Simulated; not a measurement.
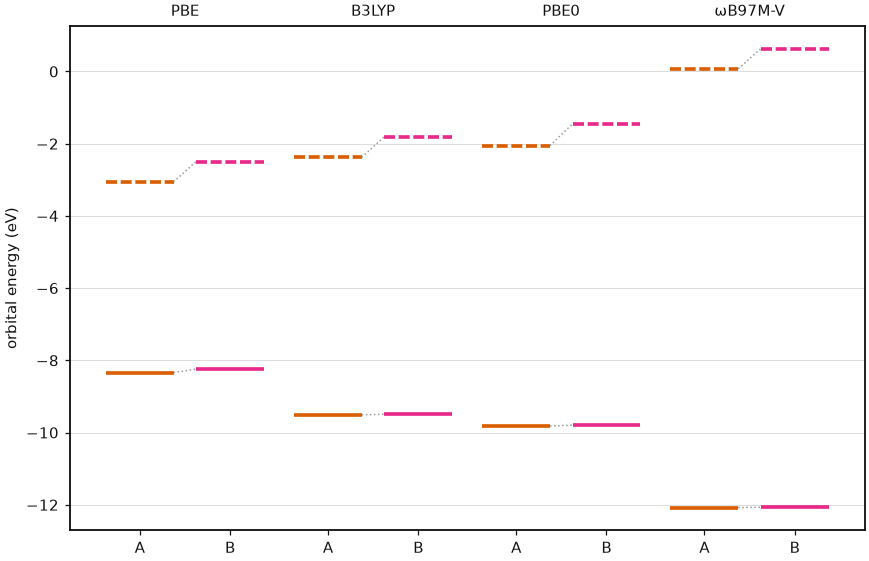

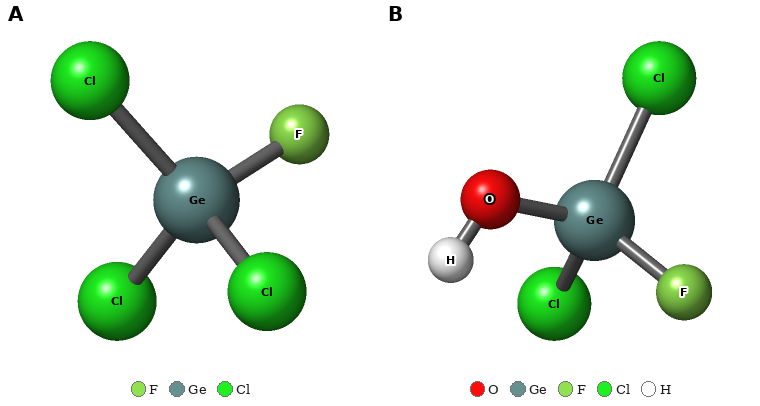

One change: A, GeCl₃F (SMILES [F][Ge]([Cl])([Cl])[Cl]), becomes B, GeHOCl₂F (SMILES [OH][Ge]([F])([Cl])[Cl]). Cl on Ge is replaced by OH. HOMO (solid) and LUMO (dashed) computed in def2-TZVPP at PBE0-D4/def2-TZVP geometries, both minima by their frequencies, gas phase. Empty levels above zero depend strongly on the basis.

Question: What does the change do to HOMO and LUMO?

Answer: PBE: the HOMO rises by 0.09 eV, the LUMO rises by 0.56 eV, and the separation goes from 5.28 to 5.75 eV. B3LYP: the HOMO rises by 0.02 eV, the LUMO rises by 0.58 eV, and the separation goes from 7.13 to 7.69 eV. PBE0: the HOMO rises by 0.02 eV, the LUMO rises by 0.60 eV, and the separation goes from 7.76 to 8.34 eV. ωB97M-V: the HOMO hardly moves, the LUMO rises by 0.56 eV, and the separation goes from 12.15 to 12.70 eV.

Question: Do the functionals agree on the effect?

Answer: They agree on the direction for both levels; the HOMO shift lies between 0.01 and 0.09 eV and the LUMO shift between 0.56 and 0.60 eV, while the separations themselves differ by up to 6.9 eV between functionals.
